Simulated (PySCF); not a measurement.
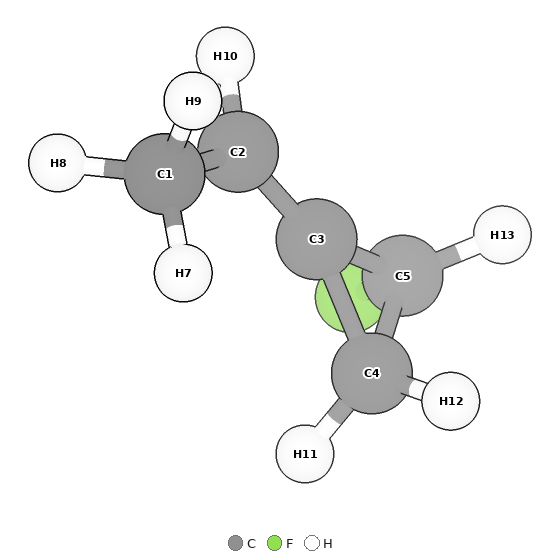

Structure of C₅H₇F, SMILES C/C=C1\C[C@H]1F.

GIAO shifts, PBE0/pcSseg-1 (IEF-PCM cyclohexane) with PySCF 2.14.0, at a PBE0-D3(BJ)/def2-SVP geometry (no frequency check), against CFCl₃ for ¹⁹F, TMS for ¹³C and TMS for ¹H computed at the same level (¹⁹F: this reference is a hard case for the method, so all values can be off together by tens of ppm, and differences between signals are safer). fully decoupled, line heights follow the number of nuclei, widths are arbitrary (no quadrupolar broadening); values of one conformer, averaged over methyl-type rotors and exact or near symmetry.

Predict the ¹⁹F spectrum.

1 signal.


```tsv
δ (ppm)	nuclei	atoms
−224.9	1	F6
```

Which ¹³C signals does it give?

5 signals.


| δ (ppm) | nuclei | atoms |
| --- | --- | --- |
| 131.7 | 1 | C2 |
| 129.8 | 1 | C3 |
| 67.9 | 1 | C5 |
| 20.2 | 1 | C1 |
| 12.8 | 1 | C4 |

The order of signals that lie close, as those under 2 ppm apart, is within the error of the method.

Predict the ¹H spectrum.

5 signals.


```csv
δ (ppm),nuclei,atoms
6.64,1,H10
4.73,1,H13
2.03,3,"H7, H8, H9"
1.45,1,H11
1.41,1,H12
```

The order of signals that lie close, as those under 0.08 ppm apart, is within the error of the method.

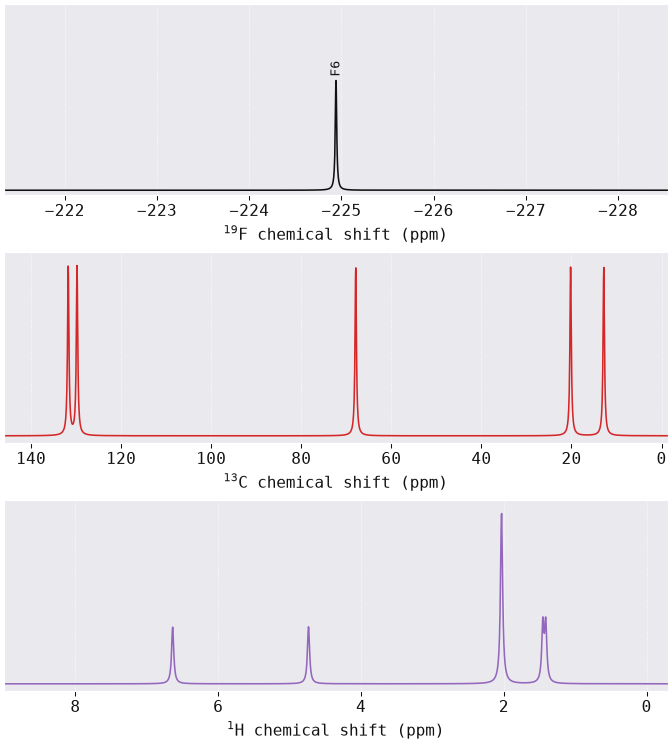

Time and hardware: the PBE0/pcSseg-1 NMR shielding run behind this (13 atoms in its input) took 11 s on one thread (processor not recorded).
